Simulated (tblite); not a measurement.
BF₃: frequency calculation

System: BF₃ (boron trifluoride).
Method: GFN2-xTB harmonic vibrations, gas phase (tblite 0.8.0).

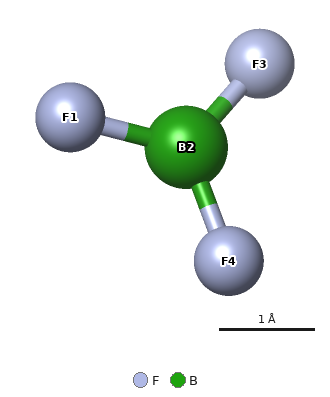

Figure 1. The input geometry (ball-and-stick view, seen at a tilt; atoms are numbered from 1 in the order of the input). Bond lengths as drawn: B–F 1.30 Å.

### Key numbers

| quantity | value |
| --- | --- |
| outcome | converged |
| total energy | −423.8042 eV |
| zero-point energy | 7.1230 kcal/mol |
| hardware | 1 CPU thread, shared host |
| peak memory | 0.19 GiB |

### The input
```
{"job": {"kind": "ir", "xc": "GFN2-xTB", "basis": "xTB"}, "charge": 0, "multiplicity": 1}
F      1.174811    -0.563352     0.044905
B      0.005117     0.002333    -0.011412
F     -1.069634    -0.728676    -0.051565
F     -0.089827     1.299241    -0.027636
```

The first line tells a small driver script what to run in tblite; the rest is the geometry in Å.

Run as:
```bash
OMP_NUM_THREADS=1 python <driver script> task.json out
```

### Log
```
mode    cm-1     km/mol
  1     403.6     28.19
  2     403.7     28.20
  3     515.8    174.82
  4     865.3      0.00
  5    1397.1    536.54
  6    1397.4    536.49
ZPE 29.805  H(298)-E 42.086  G(298)-E -34.747 kJ/mol  S 257.70 J/(mol K)
```

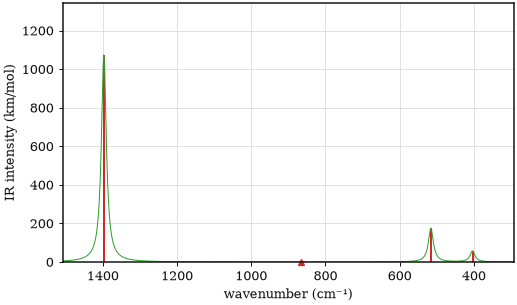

Figure 2. Harmonic infrared spectrum, unscaled: sticks (degenerate modes added up, dark ones marked on the axis) with a Lorentzian envelope of 16 cm⁻¹ full width, scaled to the tallest stick. 6 modes from 404 to 1397 cm⁻¹, none imaginary. The strongest line is at 1397 cm⁻¹ (1073 km/mol). All modes, in cm⁻¹ (km/mol): 404 (28), 404 (28), 516 (175), 865 (0.0), 1397 (537), 1397 (536).

The GFN2-xTB harmonic vibrations run behind this (4 atoms in its input) took 0.07 s of wall time on one thread of Arm Neoverse V1. The machine was shared with other jobs.
